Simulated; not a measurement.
# The potential across Cu(221)

A slab of Cu(221) between vacuum on both sides (PBE, 24 × 8 k-points in the plane). The curve is the electrostatic potential energy of an electron, averaged over planes parallel to the surface; zero is the Fermi level.

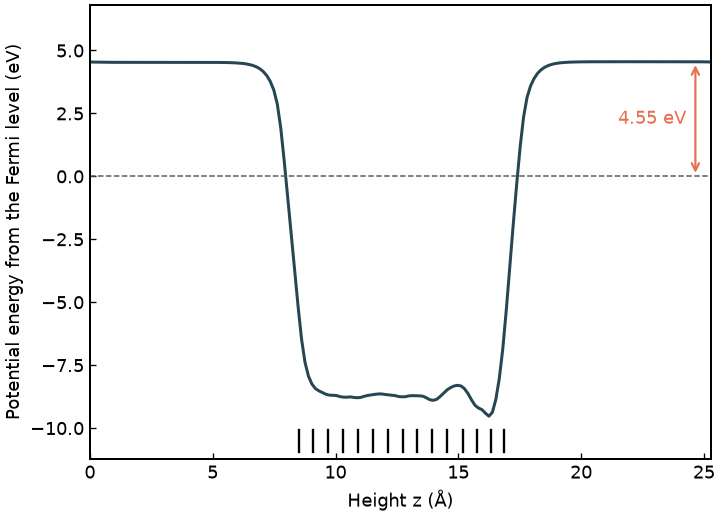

Away from the slab the potential is flat, and its height above the Fermi level is the work function: 4.55 eV on the upper face and 4.53 eV on the lower one. The ticks at the foot mark the 15 atomic layers, 8.4 Å from the first to the last. Near the lower face the layers keep the bulk's spacing, near the upper one they are relaxed. Near the atoms the curve depends on how their cores are smoothed; only its flat parts count here.

Values given without a source come from calculations.

Run time: 5.4 min on 4 threads of Arm Neoverse V2, shared host (SCF and DOS, PBE, Cu, 15 atoms, k-mesh 24×8×1, cutoff 420 eV).
